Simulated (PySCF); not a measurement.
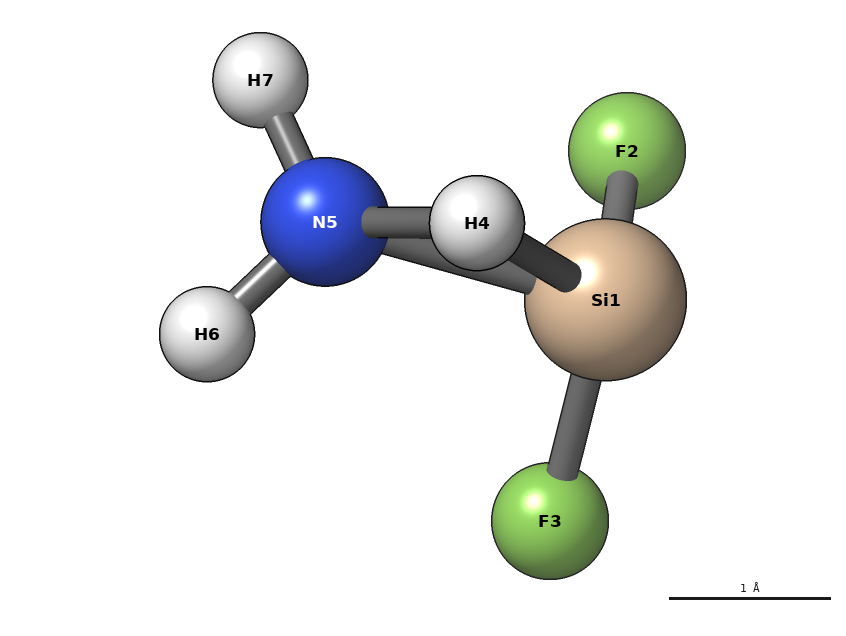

Figure made from data computed with PySCF.

Geometry: start.

List the bonds and their lengths.

```json
{"bond": "Si1–F2", "length (Å)": "1.618"}
{"bond": "Si1–F3", "length (Å)": "1.618"}
{"bond": "Si1–H4", "length (Å)": "1.681"}
{"bond": "Si1–N5", "length (Å)": "1.893"}
{"bond": "H4–N5", "length (Å)": "1.272"}
{"bond": "N5–H6", "length (Å)": "1.016"}
{"bond": "N5–H7", "length (Å)": "1.016"}
```

The PBE0-D4/def2-SVP run behind this (7 atoms in its input) took 37 s of wall time on 4 threads of Arm Neoverse V2. The host was shared with other jobs, which can slow a run.
